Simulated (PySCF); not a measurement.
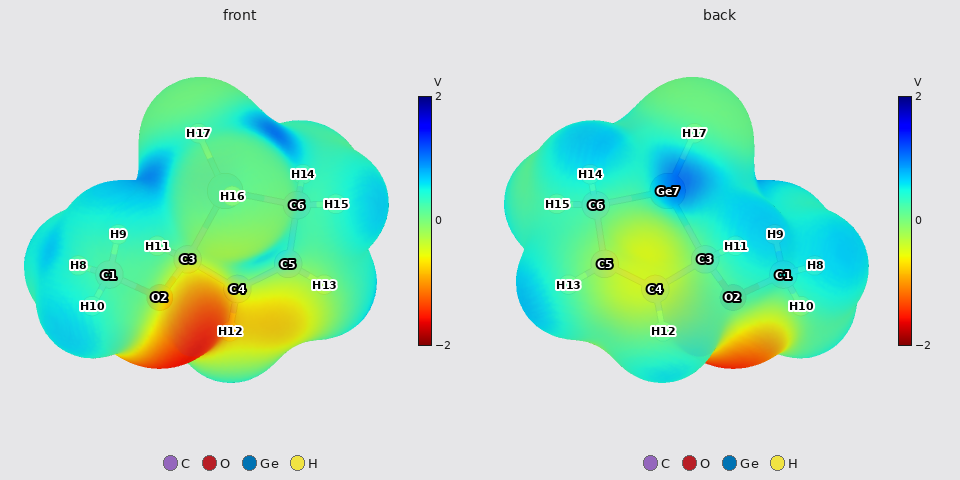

C5H10GeO. The electrostatic potential painted on the density surface at 0.002 e/bohr³, seen from the front and from behind; red is negative and blue positive.

Geometry: GFN2-xTB.

Method: CAM-B3LYP/def2-SVPD, SCF density, gas phase (PySCF).

```
atom    x (Å)    y (Å)    z (Å)
   C   2.6306  -0.4252   0.2468
   O   1.6609  -0.0245  -0.6732
   C   0.3760  -0.5068  -0.3438
   C  -0.5836  -0.1755  -1.4477
   C  -1.7626   0.3598  -1.1768
   C  -2.1696   0.6461   0.2377
  Ge  -0.4928   0.3621   1.2588
   H   2.7296  -1.5185   0.2735
   H   2.3759  -0.0762   1.2612
   H   3.5726   0.0198  -0.0672
   H   0.4224  -1.6037  -0.2239
   H  -0.2563  -0.3823  -2.4550
   H  -2.4662   0.5975  -1.9627
   H  -2.9477  -0.0536   0.5502
   H  -2.5950   1.6469   0.3191
   H   0.1596   1.6443   1.7026
   H  -0.6610  -0.4983   2.4908
```

Q: Describe the electrostatic potential map.

A: The most negative region (about −1.6 V) lies over O2, the most positive (about +1.0 V) over Ge7. O2 is a likely acceptor of a hydrogen bond.

Timing: the TDDFT CAM-B3LYP/def2-SVPD run behind this (17 atoms in its input) took 3.7 min (wall time) on one thread of Intel Xeon at 2.5 GHz, with a peak memory of 1.1 GiB. The host was shared with other jobs, which can slow a run.
